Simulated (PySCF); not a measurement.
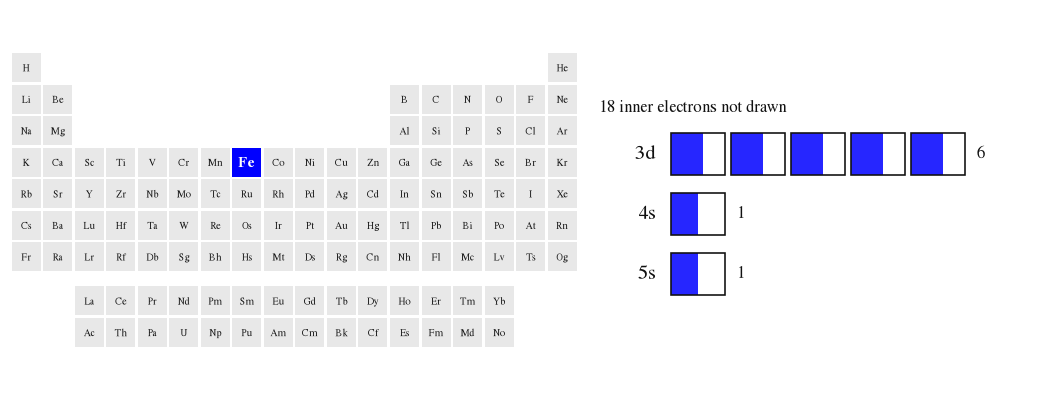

Left, the place of iron in the periodic table; right, the outer shells of the nominal configuration: a box for each of the 2l + 1 orbitals, shaded by the share of the shell that is filled, with the electron count at the right.

## Run report: Fe, atomic calculation

- system: Fe, configuration 1s2 2s2 2p6 3s2 3p6 3d6 4s1 5s1, multiplicity 7.
- method: unrestricted LDA, def2-QZVPPD, non-relativistic, point nucleus (PySCF)

The input:
```python
from pyscf import gto, scf, dft, mp, cc
import basis_set_exchange as bse
mol = gto.M(atom="Fe 0 0 0", charge=0, spin=6, symmetry="D2h",
            basis=gto.basis.parse(bse.get_basis("def2-QZVPPD", elements=["Fe"], fmt="nwchem")))
mf = dft.UKS(mol, xc="LDA,VWN")
mf.irrep_nelec = {'Ag': (7, 3), 'B1g': (1, 1), 'B2g': (1, 0), 'B3g': (1, 0), 'B1u': (2, 2), 'B2u': (2, 2), 'B3u': (2, 2)}
mf.kernel()
```

The script is an equivalent of what the driver set up; the driver started from orbitals of its own, so the log can be shorter than this script's would be, and it computed the properties (radii, ⟨L²⟩, response) afterwards. It held the occupations shell by shell, which the script's counts by irreducible representation don't always enforce.

Hardware: 1 CPU thread, shared host.

Output (extracts):
```
damping factor = 0
level_shift factor = 0
DIIS = <class 'pyscf.scf.diis.CDIIS'>
diis_start_cycle = 1
diis_space = 10
diis_damp = 0
SCF conv_tol = 1e-09
SCF conv_tol_grad = None
number electrons alpha = 16  beta = 10
XC functionals = LDA,VWN
    P. A. M. Dirac.,  Math. Proc. Cambridge Philos. Soc. 26, 376 (1930)
    F. Bloch.,  Z. Phys. 57, 545 (1929)
    S. H. Vosko, L. Wilk, and M. Nusair.,  Can. J. Phys. 58, 1200 (1980)
cycle= 1 E= -1260.99899982885  delta_E= -0.0203  |g|= 0.174  |ddm|= 1.91
cycle= 2 E= -1260.98883936892  delta_E= 0.0102  |g|= 0.285  |ddm|= 0.798
cycle= 3 E= -1261.0052315191  delta_E= -0.0164  |g|= 0.0036  |ddm|= 0.41
cycle= 4 E= -1261.00523473406  delta_E= -3.21e-06  |g|= 0.00131  |ddm|= 0.0323
cycle= 5 E= -1261.00523513779  delta_E= -4.04e-07  |g|= 2.26e-05  |ddm|= 0.00391
cycle= 6 E= -1261.00523513794  delta_E= -1.51e-10  |g|= 5.45e-06  |ddm|= 8.58e-05
converged SCF energy = -1261.00523513794  <S^2> = 12.00102  2S+1 = 7.0002915
```

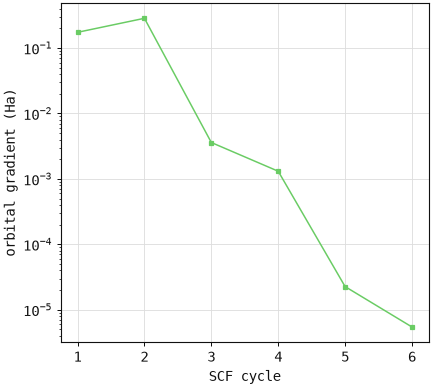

Convergence: orbital gradient against the SCF cycle. The residual falls almost steadily, with no more than small rises or pauses. It goes from 0.17 to 5.5×10⁻⁶ in 6 steps.

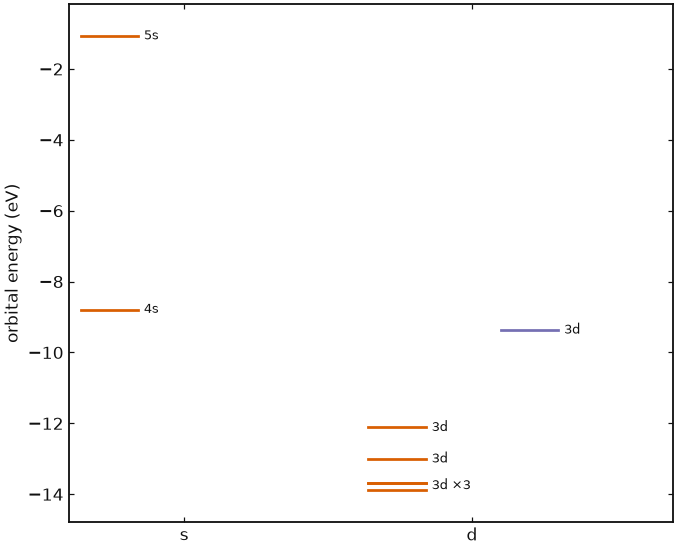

Orbital energies of the mean field, from the top down to −13.9 eV, by angular momentum, α spin at the left of each column and β at the right; ×n counts the orbitals under one label. Empty levels that the record names by l alone aren't drawn. The highest filled orbital is 5s α at −1.07 eV, the lowest empty one d β at −9.61 eV.

Results in brief:

```
      quantity                    value
       outcome                converged
  total energy       −1261.0052 hartree
kinetic energy        1258.1876 hartree
          ⟨S²⟩                   12.001
          ⟨L²⟩                     6.01
SCF iterations                        6
      CPU time  1.5 s (integrals apart)
```

Remarks:

The driver held the occupations shell by shell, and empty p levels lie below the filled 5s. This is not the ground configuration of the species.
